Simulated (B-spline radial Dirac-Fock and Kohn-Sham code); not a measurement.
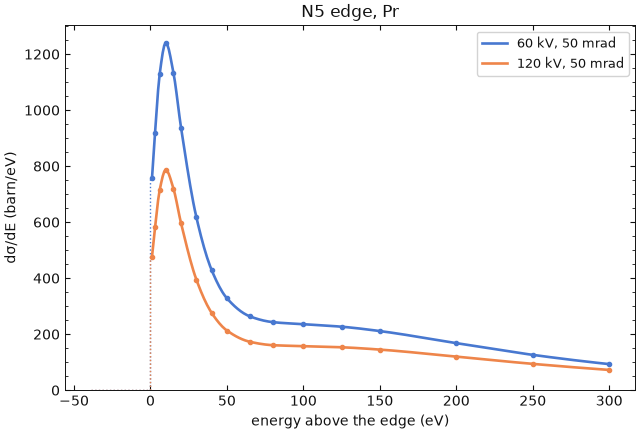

Energy-differential cross section of an inner-shell edge in electron energy loss, for the beam voltage and collection angle in the key. It refers to the praseodymium atom, N5 (4d5/2) edge at 115.1 eV. Method: the first Born approximation on oscillator strengths in a Dirac–Hartree–Slater potential with a Latter tail, continuum alone (no white lines or fine structure) (computed with a B-spline radial atomic code).

> What partial cross section goes with a 100 eV window at 60 kV, 50 mrad?

50900 barn.

> What shape has the edge at 60 kV, 50 mrad?

A delayed maximum about 10 eV above the edge; the outgoing f wave must pass a centrifugal barrier.
